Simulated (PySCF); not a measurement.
# Geometry relaxation, with input and output: C$_{3}$H$_{6}$O$_{2}$S

The run: geometry relaxation of C$_{3}$H$_{6}$O$_{2}$S. Method and program: PBE0-D3(BJ)/def2-SVP geometry optimisation from a GFN2-xTB Hessian, gas phase (PySCF 2.14.0).

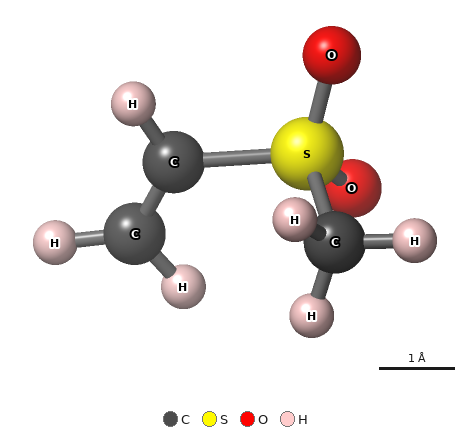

The structure as given in the input (ball-and-stick view, seen at a tilt). Bond lengths as drawn: C–C 1.31 Å, C–H 1.08 Å, C–S 1.80 to 1.82 Å and O–S 1.44 Å.

Input:
```
{"job": {"kind": "geom", "xc": "PBE0", "basis": "def2-SVP", "d3": "d3bj", "grid": 1, "maxiter": 40}, "charge": 0, "multiplicity": 1}
C      1.968104     0.581958    -0.227830
C      1.108093    -0.387089    -0.013902
S     -0.548063    -0.267896    -0.702606
C     -1.425347     0.762901     0.510546
O     -0.485175     0.444882    -1.948407
O     -1.138616    -1.578157    -0.695173
H      1.658822     1.436968    -0.807379
H      2.980950     0.568761     0.141499
H      1.300175    -1.299093     0.522569
H     -1.388542     0.263317     1.469656
H     -0.936544     1.727692     0.543791
H     -2.450636     0.867018     0.177625
```

The first line tells a small driver script what to run in PySCF; the rest is the geometry in Å.

Run on 1 CPU thread, shared host.

Run as:
```bash
OMP_NUM_THREADS=1 python <driver script> task.json out
```

Output:
```
step      E/eV     max force
  0    -18114.81524   1.6937
  1    -18114.94468   0.2100
  2    -18114.95906   0.2349
  3    -18114.96166   0.7240
  4    -18114.95422   0.5611
  5    -18114.97449   0.3304
  6    -18114.98406   0.1821
  7    -18114.98384   0.3250
  8    -18114.98874   0.2977
  9    -18114.98980   0.1159
 10    -18114.99145   0.0426
 11    -18114.99196   0.0548
 12    -18114.99209   0.0287
 13    -18114.99211   0.0197
```

Trajectory as extended XYZ (Å, eV, eV/Å), 14 frames, from step=0 to step=13:
```
12
Properties=species:S:1:pos:R:3:forces:R:3 step=0 energy=-18114.81524
C     1.9681    0.5820   -0.2278    0.1910   0.3770  -0.1390
C     1.1081   -0.3871   -0.0139   -0.9180  -0.1950  -0.1710
S    -0.5481   -0.2679   -0.7026   -0.0190   0.4470   1.1280
C    -1.4253    0.7629    0.5105    0.6520  -0.4890  -0.5490
O    -0.4852    0.4449   -1.9484    0.2610   1.2120  -1.1540
O    -1.1386   -1.5782   -0.6952   -0.4240  -1.3920   0.3910
H     1.6588    1.4370   -0.8074   -0.0910   0.5180  -0.3870
H     2.9810    0.5688    0.1415    0.5090  -0.1100   0.2310
H     1.3002   -1.2991    0.5226    0.0920  -0.5610   0.4020
H    -1.3885    0.2633    1.4697    0.0160  -0.2440   0.4990
H    -0.9365    1.7277    0.5438    0.2130   0.4990   0.0650
H    -2.4506    0.8670    0.1776   -0.4830  -0.0620  -0.3160
12
Properties=species:S:1:pos:R:3:forces:R:3 step=1 energy=-18114.94468
C     2.0010    0.5600   -0.2621   -0.0310   0.0780  -0.0890
C     1.0825   -0.3617    0.0011   -0.0470  -0.0790   0.0140
S    -0.5512   -0.2305   -0.7060    0.0400   0.2020   0.0410
C    -1.4366    0.7350    0.5184   -0.0650   0.0730  -0.1080
O    -0.4735    0.5802   -1.9189    0.0350   0.0480   0.0530
O    -1.1169   -1.5725   -0.7303   -0.0260  -0.1090   0.0500
H     1.7578    1.4048   -0.9151    0.0190  -0.0320  -0.0310
H     3.0104    0.5004    0.1506    0.0340  -0.0350   0.0180
H     1.2323   -1.2538    0.6175   -0.0130   0.0510   0.0310
H    -1.3288    0.2721    1.5078   -0.0290  -0.0350  -0.0230
H    -1.0413    1.7625    0.5072   -0.0430  -0.1380   0.0220
H    -2.4925    0.7247    0.2002    0.1250  -0.0230   0.0210
12
Properties=species:S:1:pos:R:3:forces:R:3 step=2 energy=-18114.95906
C     2.0125    0.5625   -0.3018   -0.2120  -0.0970  -0.0290
C     1.0856   -0.3406    0.0193    0.1990   0.0690   0.0230
S    -0.5452   -0.2249   -0.6890    0.0120   0.0000  -0.0050
C    -1.4528    0.7209    0.5275    0.0270  -0.0600  -0.0330
O    -0.4672    0.5960   -1.8971   -0.0020  -0.0300   0.1060
O    -1.0944   -1.5772   -0.7157    0.0210   0.0870  -0.0250
H     1.7723    1.3806   -0.9964    0.0280  -0.1690   0.0790
H     3.0246    0.5072    0.1075    0.0110  -0.0120  -0.0080
H     1.2308   -1.2073    0.6807   -0.0140   0.2050  -0.0880
H    -1.4555    0.1942    1.4885    0.0070  -0.0690   0.0180
H    -0.9949    1.7114    0.6153    0.0030   0.0760  -0.0040
H    -2.4725    0.7983    0.1316   -0.0790   0.0000  -0.0330
12
Properties=species:S:1:pos:R:3:forces:R:3 step=3 energy=-18114.96166
C     2.0497    0.5355   -0.3490   -0.6380  -0.3380   0.0540
C     1.0883   -0.3120    0.0578    0.5800   0.3340  -0.0740
S    -0.5300   -0.1888   -0.6766   -0.0470   0.0540  -0.1710
C    -1.4904    0.7013    0.5447    0.0110   0.0850  -0.0380
O    -0.4285    0.6761   -1.8568   -0.0510  -0.1920   0.2660
O    -1.0678   -1.5457   -0.7638    0.0720   0.1850   0.0030
H     1.8308    1.3075   -1.1135    0.0280  -0.3780   0.3140
H     3.0645    0.4745    0.0540    0.0020  -0.0180  -0.0040
H     1.2005   -1.1371    0.7895    0.0110   0.4230  -0.3030
H    -1.5014    0.1441    1.4917    0.0120   0.0000  -0.0590
H    -1.0653    1.7102    0.6688   -0.0780  -0.1530  -0.0220
H    -2.5073    0.7556    0.1234    0.0980  -0.0030   0.0330
12
Properties=species:S:1:pos:R:3:forces:R:3 step=4 energy=-18114.95422
C     2.0539    0.5383   -0.3624   -0.0560  -0.4090   0.2670
C     1.1090   -0.3055    0.0577    0.2220   0.4410  -0.1480
S    -0.5218   -0.1878   -0.6395   -0.0250  -0.1700  -0.1220
C    -1.5072    0.7072    0.5412   -0.2850   0.0680   0.3930
O    -0.4271    0.6577   -1.8282   -0.0480  -0.0080  -0.0360
O    -1.0544   -1.5470   -0.6956    0.0570   0.0800  -0.0870
H     1.8063    1.3078   -1.0915   -0.0340   0.1250  -0.1650
H     3.0889    0.4603   -0.0075   -0.1270   0.0120  -0.0120
H     1.2560   -1.1256    0.7568    0.0100  -0.1340   0.1660
H    -1.6230    0.1026    1.4700    0.0790   0.3230  -0.4520
H    -1.0465    1.6955    0.7395   -0.2140  -0.3210  -0.0740
H    -2.4909    0.8177    0.0299    0.4210  -0.0060   0.2710
12
Properties=species:S:1:pos:R:3:forces:R:3 step=5 energy=-18114.97449
C     2.0392    0.5318   -0.3282    0.3120   0.0650  -0.0870
C     1.0877   -0.3108    0.0413   -0.2140  -0.0800   0.1550
S    -0.5333   -0.1831   -0.6802   -0.0310  -0.0540  -0.0830
C    -1.4836    0.7057    0.5364    0.0870   0.0210  -0.0330
O    -0.4407    0.6762   -1.8587    0.0080  -0.0220  -0.0230
O    -1.0705   -1.5383   -0.7548    0.0210   0.0340  -0.0360
H     1.8209    1.3027   -1.0705    0.0200   0.0670  -0.0650
H     3.0556    0.4516    0.0732   -0.0770   0.0400  -0.0320
H     1.2096   -1.1283    0.7546   -0.0240  -0.0530   0.0520
H    -1.4456    0.1650    1.4847   -0.0250  -0.0590   0.1710
H    -1.0883    1.7223    0.6225    0.0420   0.0760   0.0520
H    -2.5079    0.7264    0.1500   -0.1190  -0.0340  -0.0700
12
Properties=species:S:1:pos:R:3:forces:R:3 step=6 energy=-18114.98406
C     2.0616    0.5203   -0.3548   -0.1060  -0.1260   0.0410
C     1.0872   -0.2871    0.0596    0.1280   0.1250  -0.0340
S    -0.5291   -0.1692   -0.6752    0.0050  -0.0650   0.0570
C    -1.5006    0.6964    0.5459    0.0050   0.0110  -0.0020
O    -0.4365    0.6965   -1.8476    0.0040   0.0330  -0.0420
O    -1.0515   -1.5292   -0.7658    0.0090   0.0310  -0.0230
H     1.8566    1.2737   -1.1223    0.0050  -0.0250  -0.0130
H     3.0770    0.4369    0.0448   -0.0340   0.0100  -0.0100
H     1.1948   -1.0865    0.7988   -0.0030   0.0260   0.0110
H    -1.4953    0.1315    1.4862    0.0010  -0.0040   0.0110
H    -1.1043    1.7118    0.6725   -0.0050  -0.0190   0.0080
H    -2.5165    0.7261    0.1282   -0.0080   0.0020  -0.0040
12
Properties=species:S:1:pos:R:3:forces:R:3 step=7 energy=-18114.98384
C     2.0703    0.5067   -0.3852   -0.2070  -0.0210  -0.1240
C     1.0882   -0.2636    0.0826    0.1600   0.0180   0.0690
S    -0.5200   -0.1555   -0.6707   -0.0020  -0.0230   0.0230
C    -1.5114    0.6796    0.5570   -0.0790  -0.0210   0.1340
O    -0.4198    0.7345   -1.8269   -0.0260  -0.0520   0.0570
O    -1.0346   -1.5162   -0.7963    0.0250   0.0470  -0.0120
H     1.8723    1.2109   -1.2118    0.0320  -0.2100   0.2460
H     3.0825    0.4409    0.0196    0.0480   0.0040   0.0130
H     1.1804   -1.0188    0.8810   -0.0040   0.2310  -0.2240
H    -1.5564    0.0734    1.4797    0.0320   0.1280  -0.2250
H    -1.0963    1.6823    0.7426   -0.0690  -0.1200  -0.0330
H    -2.5119    0.7471    0.0988    0.0910   0.0220   0.0780
12
Properties=species:S:1:pos:R:3:forces:R:3 step=8 energy=-18114.98874
C     2.0792    0.5009   -0.3834   -0.2100  -0.1700   0.1250
C     1.0883   -0.2604    0.0826    0.1960   0.1750  -0.1300
S    -0.5212   -0.1503   -0.6674   -0.0160  -0.0170  -0.0480
C    -1.5210    0.6820    0.5560   -0.0080  -0.0050  -0.0040
O    -0.4216    0.7400   -1.8234   -0.0250  -0.0450   0.0530
O    -1.0282   -1.5143   -0.7954    0.0300   0.0820   0.0110
H     1.8844    1.2178   -1.1868   -0.0150  -0.0150  -0.0240
H     3.0945    0.4190    0.0133    0.0050  -0.0100   0.0100
H     1.1817   -1.0243    0.8594    0.0130   0.0150   0.0220
H    -1.5351    0.0968    1.4853    0.0080   0.0060  -0.0350
H    -1.1291    1.6949    0.7143   -0.0130  -0.0200  -0.0010
H    -2.5286    0.7193    0.1159    0.0370   0.0040   0.0200
12
Properties=species:S:1:pos:R:3:forces:R:3 step=9 energy=-18114.98980
C     2.0753    0.5024   -0.3774    0.0630   0.0480  -0.0640
C     1.0857   -0.2581    0.0740   -0.0650  -0.0610   0.0740
S    -0.5242   -0.1507   -0.6757    0.0100  -0.0010   0.0880
C    -1.5134    0.6814    0.5544    0.0140   0.0120   0.0160
O    -0.4340    0.7326   -1.8343    0.0240   0.0610  -0.0640
O    -1.0313   -1.5129   -0.7944   -0.0200  -0.0660  -0.0110
H     1.8878    1.2160   -1.1869    0.0100  -0.0200   0.0060
H     3.0863    0.4209    0.0320   -0.0130   0.0090  -0.0120
H     1.1749   -1.0165    0.8585   -0.0050   0.0300  -0.0190
H    -1.5183    0.0911    1.4795    0.0000   0.0030  -0.0020
H    -1.1217    1.6938    0.7149    0.0000  -0.0140  -0.0020
H    -2.5239    0.7213    0.1257   -0.0190  -0.0020  -0.0100
12
Properties=species:S:1:pos:R:3:forces:R:3 step=10 energy=-18114.99145
C     2.0831    0.4931   -0.3904   -0.0360  -0.0170  -0.0070
C     1.0852   -0.2453    0.0857    0.0390   0.0170   0.0030
S    -0.5208   -0.1410   -0.6716   -0.0010  -0.0140   0.0230
C    -1.5231    0.6749    0.5585    0.0080   0.0050   0.0110
O    -0.4257    0.7544   -1.8220    0.0020   0.0110  -0.0140
O    -1.0201   -1.5056   -0.8078   -0.0010  -0.0020   0.0000
H     1.9002    1.1891   -1.2167    0.0030  -0.0320   0.0230
H     3.0946    0.4109    0.0170   -0.0060   0.0040  -0.0070
H     1.1690   -0.9865    0.8871    0.0000   0.0310  -0.0210
H    -1.5340    0.0747    1.4774    0.0000   0.0080  -0.0070
H    -1.1349    1.6864    0.7320   -0.0030  -0.0120   0.0000
H    -2.5303    0.7161    0.1213   -0.0060   0.0000  -0.0030
12
Properties=species:S:1:pos:R:3:forces:R:3 step=11 energy=-18114.99196
C     2.0887    0.4851   -0.4000   -0.0500  -0.0210   0.0080
C     1.0857   -0.2348    0.0936    0.0380   0.0200  -0.0140
S    -0.5179   -0.1335   -0.6691   -0.0020   0.0020  -0.0080
C    -1.5298    0.6695    0.5619   -0.0050   0.0020  -0.0100
O    -0.4209    0.7710   -1.8132   -0.0090  -0.0210   0.0200
O    -1.0112   -1.4993   -0.8185    0.0060   0.0170   0.0060
H     1.9087    1.1654   -1.2391   -0.0010  -0.0160   0.0110
H     3.1002    0.4039    0.0061    0.0120  -0.0030   0.0030
H     1.1649   -0.9605    0.9090    0.0020   0.0210  -0.0160
H    -1.5471    0.0618    1.4756    0.0030  -0.0010  -0.0040
H    -1.1443    1.6798    0.7474   -0.0030  -0.0040  -0.0040
H    -2.5339    0.7128    0.1166    0.0090   0.0030   0.0090
12
Properties=species:S:1:pos:R:3:forces:R:3 step=12 energy=-18114.99209
C     2.0905    0.4833   -0.4020   -0.0210  -0.0100   0.0040
C     1.0854   -0.2305    0.0946    0.0200   0.0150  -0.0140
S    -0.5178   -0.1312   -0.6689    0.0000  -0.0040   0.0000
C    -1.5316    0.6682    0.5623    0.0040  -0.0030   0.0100
O    -0.4222    0.7736   -1.8123   -0.0030  -0.0020  -0.0010
O    -1.0084   -1.4977   -0.8194    0.0010   0.0020   0.0060
H     1.9133    1.1598   -1.2445   -0.0020  -0.0090   0.0040
H     3.1019    0.4006    0.0051    0.0000   0.0000  -0.0020
H     1.1631   -0.9519    0.9133    0.0020   0.0040   0.0020
H    -1.5494    0.0562    1.4733    0.0010   0.0090  -0.0060
H    -1.1464    1.6777    0.7520   -0.0010  -0.0020  -0.0020
H    -2.5351    0.7132    0.1169   -0.0010   0.0010  -0.0010
12
Properties=species:S:1:pos:R:3:forces:R:3 step=13 energy=-18114.99211
C     2.0906    0.4826   -0.4024    0.0130   0.0040  -0.0030
C     1.0856   -0.2299    0.0944   -0.0120  -0.0100   0.0120
S    -0.5176   -0.1307   -0.6689    0.0000   0.0010  -0.0030
C    -1.5316    0.6676    0.5626   -0.0030   0.0010  -0.0040
O    -0.4226    0.7749   -1.8118   -0.0010  -0.0070   0.0020
O    -1.0078   -1.4972   -0.8202   -0.0010  -0.0020   0.0040
H     1.9133    1.1576   -1.2455   -0.0010   0.0040  -0.0100
H     3.1018    0.4002    0.0050    0.0000   0.0010  -0.0030
H     1.1630   -0.9494    0.9148    0.0000   0.0020  -0.0010
H    -1.5501    0.0555    1.4731    0.0010   0.0000   0.0040
H    -1.1466    1.6769    0.7530    0.0010   0.0050  -0.0010
H    -2.5349    0.7132    0.1164    0.0020   0.0000   0.0030
```

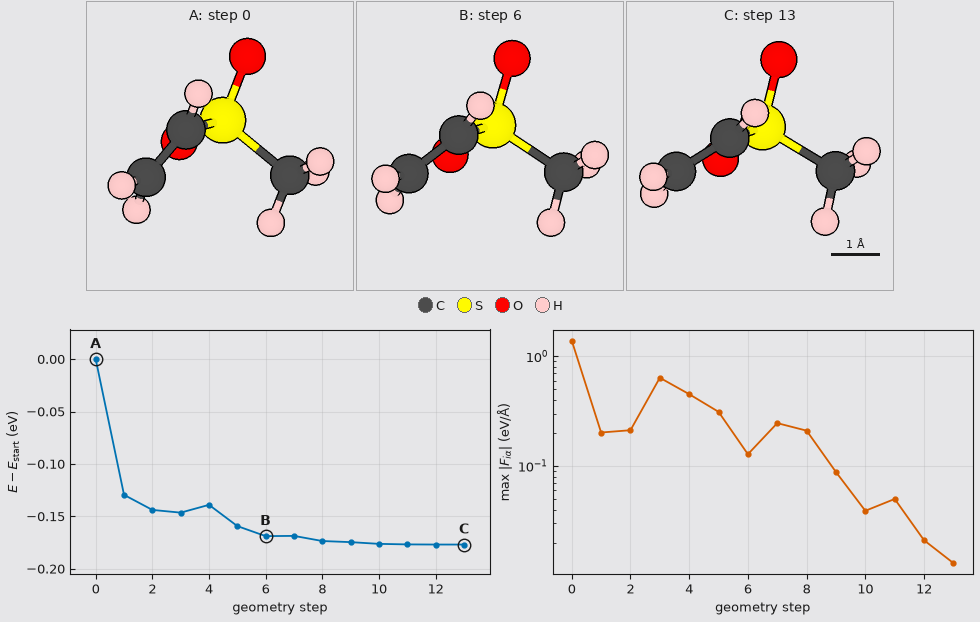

Frames of the relaxation (ball-and-stick view, seen at a tilt) above the curves, on which the letters mark them (steps are counted from 0).

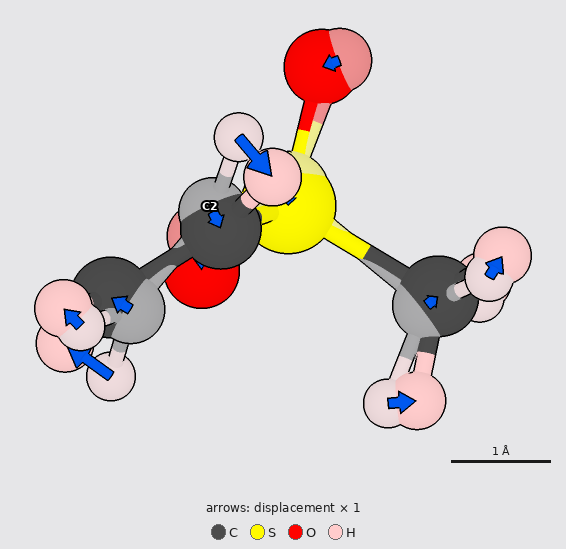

Start (faint) and end (solid) with the displacements as blue arrows, at true length (ball-and-stick view, seen at a tilt). The two geometries are laid on each other by the best rigid fit. The energy falls by 0.177 eV in 13 geometry steps. Largest force component: 1.4 eV/Å at the start, 0.013 eV/Å at the end. H7 moves most after the best rigid fit: 0.58 Å. By element the largest moves are H 0.58 Å, O 0.36 Å, C 0.24 Å, S 0.14 Å. Among the contacts that change: S3–C4 1.818 → 1.784 Å, S3–O5 1.437 → 1.461 Å, C2–S3 1.798 → 1.778 Å, C1–H7 1.078 → 1.094 Å. Among the angles that change: O5–S3–O6 118.3° → 121.4°, S3–C4–H12 107.8° → 104.9°, C2–C1–H8 123.4° → 121.3°. (Atoms are counted from 1 in the order of the input.)

Summary:

```json
{"quantity": "outcome", "value": "converged"}
{"quantity": "total energy", "value": "−665.713687 hartree"}
{"quantity": "wall time", "value": "58 s"}
{"quantity": "peak memory", "value": "0.53 GiB"}
```

Hardware: one thread of Arm Neoverse V2. The machine was shared with other jobs.
